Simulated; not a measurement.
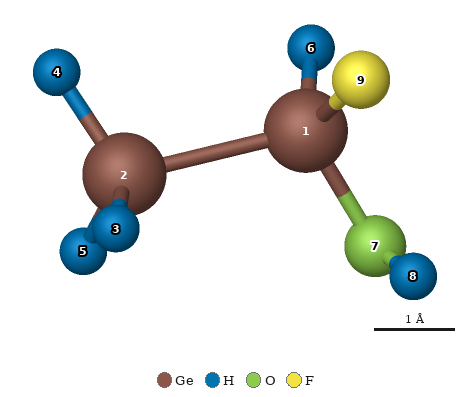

The structure as given in the input (ball-and-stick view, seen at a tilt; atoms are numbered from 1 in the order of the input). Sticks mark near contacts.

Run report: Ge₂H₅OF, geometry relaxation

- system: Ge₂H₅OF
- method: RKS PBE0-D4/def2-SVP

It belongs to a series of runs on one base structure; here: start relaxed. Figures and captions count atoms from 1; the log counts them from 0 in places.

Input
```yaml
crystal:
  periodic: [false, false, false]
  atoms:
    - { symbol: Ge, position_ang: [0.0, 0.0, 0.0] }
    - { symbol: Ge, position_ang: [0.0, 0.0, 2.4] }
    - { symbol: H, position_ang: [-1.3958, -0.4318, 2.9174] }
    - { symbol: H, position_ang: [1.0719, -0.9929, 2.9174] }
    - { symbol: H, position_ang: [0.324, 1.4247, 2.9174] }
    - { symbol: H, position_ang: [1.4616, 0.0, -0.5162] }
    - { symbol: O, position_ang: [-0.8337, 1.4443, -0.5894] }
    - { symbol: H, position_ang: [-1.7915, 1.2136, -0.8118] }
    - { symbol: F, position_ang: [-0.7913, -1.3709, -0.5594] }
basis:
  gaussian: { orbitals: def2-SVP }
hamiltonian:
  xc: pbe0
  dispersion: d4
relax:
  f_tol: 0.02
  max_steps: 40
output:
  orbitals: {}
```

Run on 2 threads of Arm Neoverse V2, 24 GiB of memory available, shared host.

Command:
```bash
dft run input.yaml --threads 2 --pin off --max-ram 3072MiB --backend cpu --events-out ev --progress --plain --runs-dir out
```

Log
```
The last accepted step is kept in [file] (removed where the run ends without a failure and the disk answers)
Engine: dft, aarch64-unknown-linux-gnu
Functional definition: PBE0
  parameter a = 0.25
  parameter kappa = 0.804
  parameter beta = 0.06672455060314922
  exchange = (1 - a)*pbe_x(kappa = kappa, mu = beta*pi^2/3) + a*exact_x
  correlation = pbe_c(beta = beta)
1231 factors; integrals over basis functions are off by at most 3.2e-4 eV
mean field evaluation 1: about -117841.2264 eV, gradient 5.6e1 eV
mean field evaluation 2: about -117830.9354 eV, gradient 9.3e1 eV
mean field evaluation 4: about -117846.1331 eV, gradient 5.0e0 eV
mean field evaluation 8: about -117846.1841 eV, gradient 5.3e-2 eV
mean field -117846.18409325 eV, -4330.7673864145 hartree, gradient 3.7e-5 eV, S^2 0.000000; 0 other end points of the search recorded, 0 dependent functions left out
the calculation of the forces begins
reference -117846.18412143 eV, -4330.7673874498 hartree; 43, 43 occupied and 74, 74 virtual orbitals, 1231 factors
relax step   1: F+E_penalty+E_count = -117846.33191305 eV  Δ(F+E_penalty+E_count) = +0.000e0 eV  max|allowed force component| = 2.101e0 eV/Å  Δτ_max = 0.0000 Å  (25 SCF iters, accepted)
these checks for a lower state are left out or cut short: starts, cluster_reference, orbital_swaps, neighbouring_geometries, increment
1231 factors; integrals over basis functions are off by at most 3.3e-4 eV
mean field evaluation 16: about -117846.1481 eV, gradient 9.3e0 eV
mean field -117846.31933810 eV, -4330.7723565709 hartree, gradient 8.0e-6 eV, S^2 0.000000; 0 other end points of the search recorded, 0 dependent functions left out
[... from here on the field's lines of each further geometry are left out, up to the last ...]
relax step   2: F+E_penalty+E_count = -117846.46497349 eV  Δ(F+E_penalty+E_count) = -1.331e-1 eV  max|allowed force component| = 9.060e-1 eV/Å  Δτ_max = 0.1861 Å  (29 SCF iters, accepted)
relax step   3: F+E_penalty+E_count = -117846.51178417 eV  Δ(F+E_penalty+E_count) = -4.681e-2 eV  max|allowed force component| = 3.962e-1 eV/Å  Δτ_max = 0.0993 Å  (30 SCF iters, accepted)
relax step   4: F+E_penalty+E_count = -117846.52400800 eV  Δ(F+E_penalty+E_count) = -1.222e-2 eV  max|allowed force component| = 2.018e-1 eV/Å  Δτ_max = 0.0810 Å  (29 SCF iters, accepted)
relax step   5: F+E_penalty+E_count = -117846.53334615 eV  Δ(F+E_penalty+E_count) = -9.338e-3 eV  max|allowed force component| = 1.959e-1 eV/Å  Δτ_max = 0.0692 Å  (28 SCF iters, accepted)
relax step   6: F+E_penalty+E_count = -117846.53719004 eV  Δ(F+E_penalty+E_count) = -3.844e-3 eV  max|allowed force component| = 6.165e-1 eV/Å  Δτ_max = 0.1162 Å  (29 SCF iters, accepted)
relax step   7: F+E_penalty+E_count = -117846.43930332 eV  Δ(F+E_penalty+E_count) = +9.789e-2 eV  max|allowed force component| = 2.232e0 eV/Å  Δτ_max = 0.1951 Å  (29 SCF iters, rejected (line search))
relax step   8: F+E_penalty+E_count = -117846.54472679 eV  Δ(F+E_penalty+E_count) = -7.537e-3 eV  max|allowed force component| = 9.786e-2 eV/Å  Δτ_max = 0.0973 Å  (28 SCF iters, accepted)
relax step   9: F+E_penalty+E_count = -117846.54662571 eV  Δ(F+E_penalty+E_count) = -1.899e-3 eV  max|allowed force component| = 9.839e-2 eV/Å  Δτ_max = 0.1000 Å  (28 SCF iters, accepted)
relax step  10: F+E_penalty+E_count = -117846.54792063 eV  Δ(F+E_penalty+E_count) = -1.295e-3 eV  max|allowed force component| = 9.907e-3 eV/Å  Δτ_max = 0.0374 Å  (29 SCF iters, accepted)
relax step  11: F+E_penalty+E_count = -117846.54813707 eV  Δ(F+E_penalty+E_count) = -2.164e-4 eV  max|allowed force component| = 1.984e-2 eV/Å  Δτ_max = 0.0306 Å  (29 SCF iters, accepted)
the calculation of the forces begins
reference -117846.40143399 eV, -4330.7753735391 hartree; 43, 43 occupied and 74, 74 virtual orbitals, 1231 factors
relax step  12: F+E_penalty+E_count = -117846.54821503 eV  Δ(F+E_penalty+E_count) = -7.796e-5 eV  max|allowed force component| = 1.562e-2 eV/Å  Δτ_max = 0.0201 Å  (29 SCF iters, accepted)
1231 factors; integrals over basis functions are off by at most 3.1e-4 eV
mean field evaluation 96: about -117828.6131 eV, gradient 1.0e2 eV
```

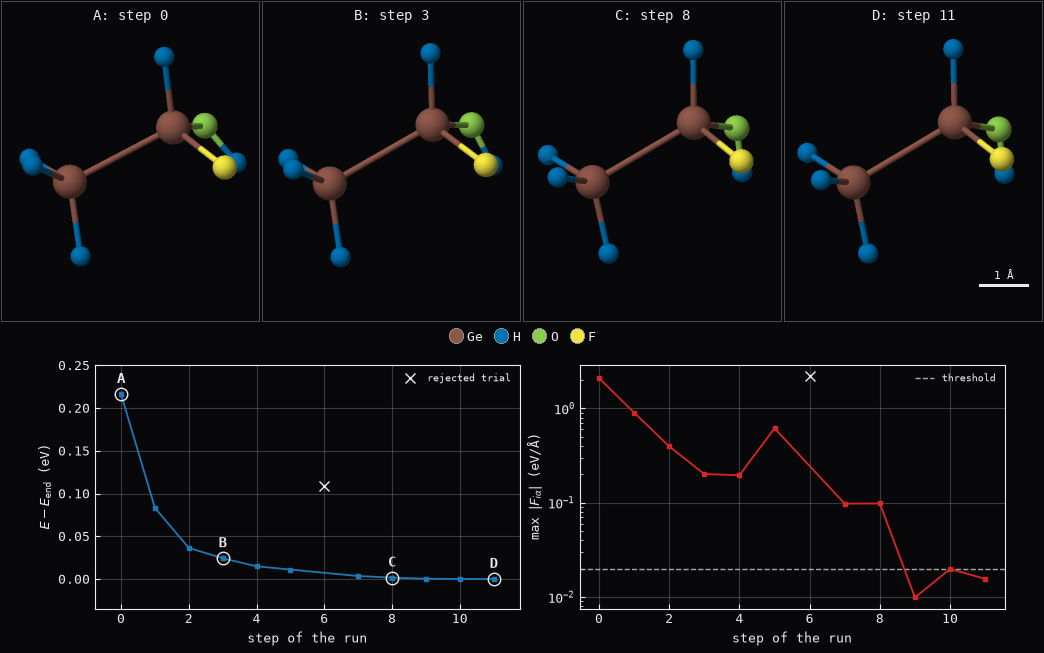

Frames of the relaxation (ball-and-stick view, seen at a tilt) above the curves, on which the letters mark them (the first geometry is step 0 here and step 1 in the log).

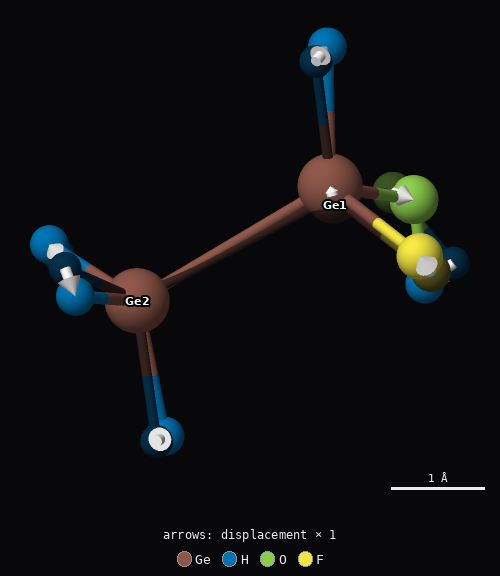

Start (faint) and end (solid) with the displacements as white arrows, at true length (ball-and-stick view, seen at a tilt). The two geometries are laid on each other by the best rigid fit. H8 moves most after the best rigid fit: 0.39 Å. Largest moves by element: H 0.39 Å, F 0.32 Å, O 0.27 Å, Ge 0.11 Å. Among the contacts that change: Ge1–F9 1.679 → 1.750 Å, O7–H8 1.010 → 0.964 Å, Ge1–Ge2 2.400 → 2.424 Å, Ge1–H6 1.550 → 1.534 Å. Among the angles that change: Ge2–Ge1–H6 109.5° → 119.1°, H6–Ge1–O7 109.5° → 104.8°, Ge2–Ge1–F9 109.5° → 105.3°. Over 11 geometry steps the energy falls by 0.216 eV. The largest force component goes from 2.1 to 0.016 eV/Å. The line search rejected the trial step at point 6 (counted from 0) and went back. (Atoms are counted from 1 in the order of the input.)

```
mean field -117846.40140639 eV, -4330.7753725250 hartree, gradient 1.1e-5 eV, S^2 0.000000; 1 other end points of the search recorded, 0 dependent functions left out
the calculation of the forces begins
reference -117846.40143399 eV, -4330.7753735391 hartree; 43, 43 occupied and 74, 74 virtual orbitals, 1231 factors
Total energy: -117846.54824262 eV, -4330.7807686571 hartree
Atom 0 at     0.099896     0.031093    -0.025499 Å, force     0.002731    -0.002215     0.001684 eV/Å
Atom 1 at    -0.023558     0.018994     2.395478 Å, force     0.003498     0.002684     0.010076 eV/Å
Atom 2 at    -1.496982    -0.132330     2.812750 Å, force     0.012976     0.001458    -0.004059 eV/Å
Atom 3 at     0.794490    -1.152485     2.962375 Å, force    -0.009057     0.010461    -0.004064 eV/Å
Atom 4 at     0.524379     1.346298     2.949152 Å, force    -0.006517    -0.015617    -0.006905 eV/Å
Atom 5 at     1.462737     0.226303    -0.702308 Å, force    -0.003434    -0.000220     0.001653 eV/Å
Atom 6 at    -0.948098     1.255457    -0.755399 Å, force    -0.002000    -0.003604     0.001498 eV/Å
Atom 7 at    -1.855662     1.223219    -0.433366 Å, force     0.000958     0.000338    -0.001285 eV/Å
Atom 8 at    -0.512003    -1.529551    -0.527783 Å, force     0.000845     0.006714     0.001402 eV/Å
Dipole moment:     0.001030     0.198492     0.403941 e Å
```

Trajectory as extended XYZ (Å, eV, eV/Å), 12 frames, from step=1 to step=12
```
9
Properties=species:S:1:pos:R:3:forces:R:3 step=1 energy=-117846.33191
Ge    0.0000    0.0000    0.0000    1.7339   1.7932   1.1116
Ge    0.0000    0.0000    2.4000   -0.1742  -0.0816   0.4243
H    -1.3958   -0.4318    2.9174    0.1861   0.0682   0.0182
H     1.0719   -0.9929    2.9174   -0.1379   0.1214  -0.0261
H     0.3240    1.4247    2.9174   -0.0312  -0.2026  -0.0724
H     1.4616    0.0000   -0.5162   -0.2374   0.0175  -0.2586
O    -0.8337    1.4443   -0.5894   -2.1013  -0.5859  -0.7408
H    -1.7915    1.2136   -0.8118    1.8796   0.5868   0.4318
F    -0.7913   -1.3709   -0.5594   -1.1176  -1.7170  -0.8881
9
Properties=species:S:1:pos:R:3:forces:R:3 step=2 energy=-117846.46497
Ge    0.0496    0.0563    0.0145    0.6955   0.8738   0.1095
Ge   -0.0344   -0.0294    2.4486    0.1229   0.1330   0.0676
H    -1.4019   -0.4420    3.0267    0.0213   0.0255  -0.1838
H     1.0305   -1.0146    2.9674   -0.0169   0.0025  -0.0583
H     0.3180    1.3801    2.9552   -0.0014   0.0042   0.0568
H     1.4353    0.0539   -0.6924   -0.1881   0.0219   0.2690
O    -0.8147    1.4292   -0.7204   -0.8856  -0.4619   0.0321
H    -1.7679    1.2104   -0.8208    0.8360   0.3070   0.1075
F    -0.7695   -1.3567   -0.5034   -0.5835  -0.9060  -0.4006
9
Properties=species:S:1:pos:R:3:forces:R:3 step=3 energy=-117846.51178
Ge    0.0490    0.0165    0.0108    0.1785   0.3387  -0.1192
Ge   -0.0234    0.0003    2.4427    0.0268  -0.0658   0.0070
H    -1.4083   -0.4142    2.9693    0.0143   0.0115  -0.0693
H     1.0351   -0.9914    2.9557   -0.0134  -0.0153   0.0193
H     0.3184    1.4052    2.9686   -0.0029  -0.0047  -0.0481
H     1.4435    0.0367   -0.6574   -0.1063  -0.0042   0.1213
O    -0.8206    1.4112   -0.6732   -0.3962  -0.3319   0.0186
H    -1.7712    1.2178   -0.7464    0.3813   0.1741   0.0391
F    -0.7775   -1.3951   -0.5947   -0.0821  -0.1022   0.0313
9
Properties=species:S:1:pos:R:3:forces:R:3 step=4 energy=-117846.52401
Ge    0.0602    0.0208    0.0034   -0.0533   0.1488  -0.0724
Ge   -0.0213   -0.0011    2.4348    0.0163  -0.0221  -0.0336
H    -1.4224   -0.3756    2.9444   -0.0031   0.0035  -0.0480
H     1.0049   -1.0180    2.9604   -0.0033  -0.0217   0.0141
H     0.3499    1.3973    2.9563    0.0016   0.0052  -0.0183
H     1.4592    0.0534   -0.6463   -0.1027   0.0766   0.0524
O    -0.8528    1.3703   -0.6996    0.2018  -0.0138  -0.0254
H    -1.8095    1.2642   -0.6922   -0.0147  -0.0765   0.0827
F    -0.7230   -1.4242   -0.5858   -0.0427  -0.1000   0.0486
9
Properties=species:S:1:pos:R:3:forces:R:3 step=5 energy=-117846.53335
Ge    0.0670    0.0302   -0.0030   -0.1231  -0.0913   0.0450
Ge   -0.0185   -0.0036    2.4217    0.0032   0.0199  -0.0283
H    -1.4323   -0.3728    2.8988    0.0045   0.0113  -0.0140
H     0.9922   -1.0336    2.9537   -0.0138  -0.0009   0.0030
H     0.3545    1.3937    2.9442    0.0005  -0.0016   0.0296
H     1.4628    0.0810   -0.6446   -0.0498   0.0295  -0.0390
O    -0.8524    1.3537   -0.7330   -0.0844   0.0234  -0.0616
H    -1.8124    1.2882   -0.6404    0.1959  -0.0497   0.0640
F    -0.7156   -1.4500   -0.5220    0.0669   0.0594   0.0013
9
Properties=species:S:1:pos:R:3:forces:R:3 step=6 energy=-117846.53719
Ge    0.0605    0.0144   -0.0136    0.1085   0.1244  -0.0751
Ge   -0.0212    0.0076    2.4130   -0.0370  -0.0023  -0.0049
H    -1.4471   -0.3382    2.8691   -0.0140  -0.0025   0.0131
H     0.9627   -1.0437    2.9523   -0.0135  -0.0084  -0.0137
H     0.3663    1.3894    2.9664    0.0031   0.0028  -0.0324
H     1.4507    0.1183   -0.6642   -0.0598  -0.0486   0.0093
O    -0.8708    1.3026   -0.7931    0.6108  -0.0471  -0.0970
H    -1.7864    1.3277   -0.5342   -0.6165   0.0178   0.1805
F    -0.6695   -1.4911   -0.5203    0.0183  -0.0361   0.0202
9
Properties=species:S:1:pos:R:3:forces:R:3 step=7 energy=-117846.43930 accepted=F
Ge    0.0638   -0.0025   -0.0330    0.3330   0.1483  -0.2439
Ge   -0.0291    0.0228    2.3930   -0.0721  -0.0213   0.0569
H    -1.4772   -0.2770    2.8168    0.0021  -0.0056   0.0236
H     0.9050   -1.0691    2.9446   -0.0327   0.0177  -0.0404
H     0.3882    1.3836    2.9815    0.0023  -0.0172  -0.0928
H     1.4420    0.1703   -0.6981   -0.0278  -0.1644   0.0624
O    -0.9046    1.2206   -0.8748   -2.2319   0.4316   1.5900
H    -1.7651    1.3988   -0.3538    2.0082  -0.3878  -1.4102
F    -0.5778   -1.5605   -0.5007    0.0189  -0.0014   0.0544
9
Properties=species:S:1:pos:R:3:forces:R:3 step=8 energy=-117846.54473
Ge    0.0961    0.0121   -0.0265   -0.0979   0.0461   0.0284
Ge   -0.0332    0.0136    2.3982    0.0690  -0.0120  -0.0285
H    -1.4757   -0.2942    2.8329    0.0037   0.0028  -0.0253
H     0.9164   -1.0584    2.9581   -0.0198   0.0025   0.0196
H     0.3761    1.3935    2.9409    0.0016  -0.0052  -0.0045
H     1.4620    0.1243   -0.7173   -0.0097  -0.0099   0.0245
O    -0.8837    1.2912   -0.7592   -0.0195   0.0027   0.0042
H    -1.7927    1.3132   -0.4382    0.0455  -0.0115  -0.0101
F    -0.6201   -1.5083   -0.5135    0.0271  -0.0154  -0.0083
9
Properties=species:S:1:pos:R:3:forces:R:3 step=9 energy=-117846.54663
Ge    0.0963    0.0213   -0.0210    0.0310  -0.0118  -0.0984
Ge   -0.0169    0.0162    2.3913   -0.0370  -0.0109   0.0720
H    -1.4873   -0.2074    2.7846    0.0086  -0.0004   0.0294
H     0.8533   -1.1076    2.9755   -0.0111   0.0016  -0.0091
H     0.4530    1.3720    2.9432    0.0056   0.0040  -0.0044
H     1.4575    0.1721   -0.7102    0.0125   0.0127  -0.0059
O    -0.9198    1.2764   -0.7445   -0.0253  -0.0116   0.0093
H    -1.8288    1.2659   -0.4237    0.0205   0.0010  -0.0058
F    -0.5622   -1.5220   -0.5198   -0.0049   0.0155   0.0129
9
Properties=species:S:1:pos:R:3:forces:R:3 step=10 energy=-117846.54792
Ge    0.0975    0.0252   -0.0250    0.0001   0.0066   0.0079
Ge   -0.0234    0.0161    2.3954    0.0098   0.0095  -0.0006
H    -1.4897   -0.1825    2.8125   -0.0099  -0.0010   0.0026
H     0.8326   -1.1253    2.9657   -0.0015   0.0015   0.0016
H     0.4783    1.3632    2.9433    0.0029  -0.0095  -0.0009
H     1.4620    0.1940   -0.7046    0.0028   0.0014  -0.0019
O    -0.9287    1.2682   -0.7539   -0.0071   0.0017  -0.0030
H    -1.8375    1.2512   -0.4340    0.0041  -0.0011  -0.0008
F    -0.5457   -1.5233   -0.5240   -0.0011  -0.0090  -0.0050
9
Properties=species:S:1:pos:R:3:forces:R:3 step=11 energy=-117846.54814
Ge    0.0990    0.0287   -0.0259    0.0015  -0.0012   0.0083
Ge   -0.0238    0.0177    2.3949    0.0070   0.0067   0.0125
H    -1.4944   -0.1522    2.8138    0.0069   0.0022  -0.0052
H     0.8088   -1.1424    2.9641   -0.0071   0.0123  -0.0049
H     0.5062    1.3538    2.9454   -0.0042  -0.0198  -0.0055
H     1.4629    0.2138   -0.7031   -0.0021   0.0007  -0.0004
O    -0.9407    1.2604   -0.7552   -0.0110  -0.0027   0.0022
H    -1.8484    1.2349   -0.4322    0.0092   0.0002  -0.0044
F    -0.5245   -1.5277   -0.5265   -0.0001   0.0017  -0.0027
9
Properties=species:S:1:pos:R:3:forces:R:3 step=12 energy=-117846.54822
Ge    0.0999    0.0311   -0.0255    0.0027  -0.0022   0.0017
Ge   -0.0236    0.0190    2.3955    0.0035   0.0027   0.0101
H    -1.4970   -0.1323    2.8127    0.0130   0.0015  -0.0041
H     0.7945   -1.1525    2.9624   -0.0091   0.0105  -0.0041
H     0.5244    1.3463    2.9492   -0.0065  -0.0156  -0.0069
H     1.4627    0.2263   -0.7023   -0.0034  -0.0002   0.0017
O    -0.9481    1.2555   -0.7554   -0.0020  -0.0036   0.0015
H    -1.8557    1.2232   -0.4334    0.0010   0.0003  -0.0013
F    -0.5120   -1.5296   -0.5278    0.0008   0.0067   0.0014
```

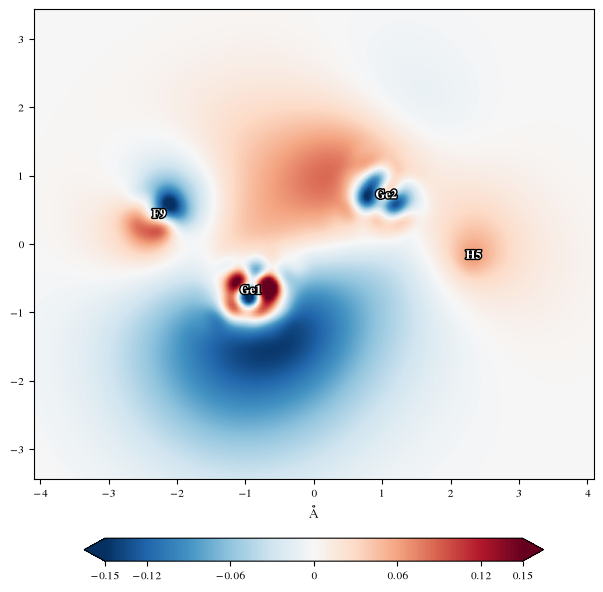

The LUMO on the plane of atoms Ge2, Ge1 and F9 (values in Å⁻³ᐟ²; the overall sign is arbitrary). Its weight (Hirshfeld) is mainly on Ge1 (30 %), Ge2 (30 %), O7 (10 %), H4 (10 %) and H8 (10 %). Its energy is −0.01 eV.

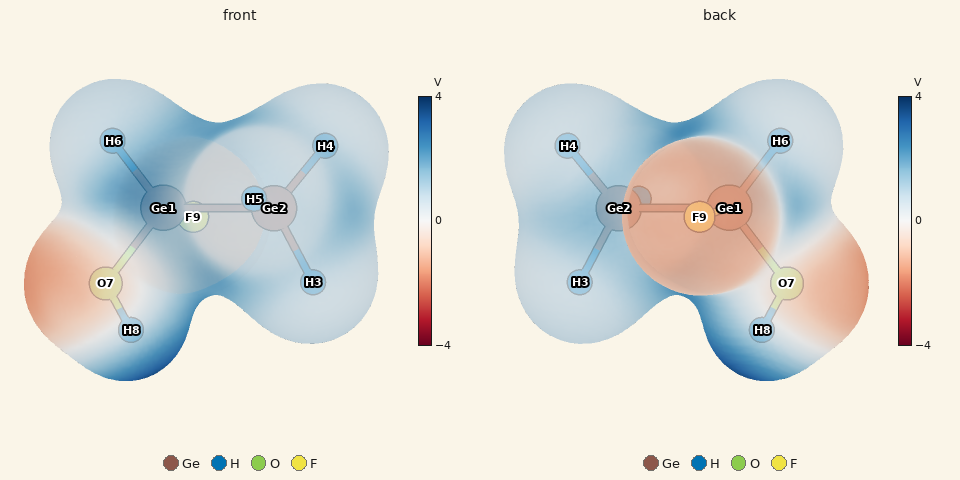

The electrostatic potential painted on the density surface at 0.004 e/bohr³, seen at a tilt and from behind; the colour scale runs from red (negative) to blue (positive).

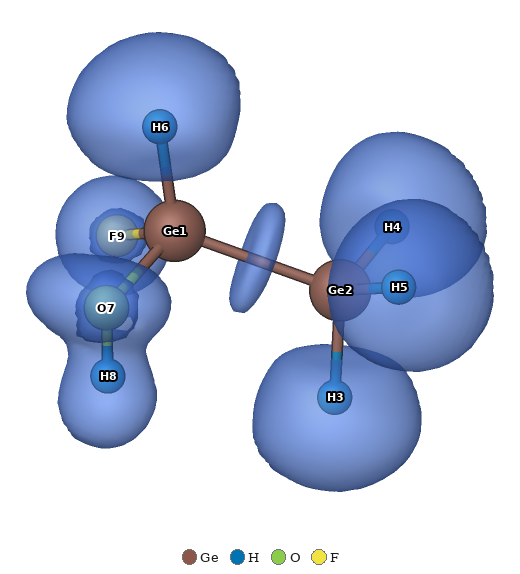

Isosurface of the ELF at 0.75 (blue), seen at a tilt. Core shells and regions of very low density are left out. Values along some short contacts: Ge–F (1.75 Å): the ELF peaks at about 0.80 in the valence shell of F, 0.5 Å from its nucleus, and is about 0.20 at the midpoint. Ge–O (1.77 Å): the ELF peaks at about 0.85 in the valence shell of O, 0.6 Å from its nucleus, and is about 0.35 at the midpoint.

Key numbers

- outcome: converged
- total energy: −117846.5482 eV
- mean-field energy: −117846.4014 eV
- largest force (length of the vector) at the end: 0.018 eV/Å
- wall time: 40 s (CPU time 77 s)
- peak memory: 0.31 GiB
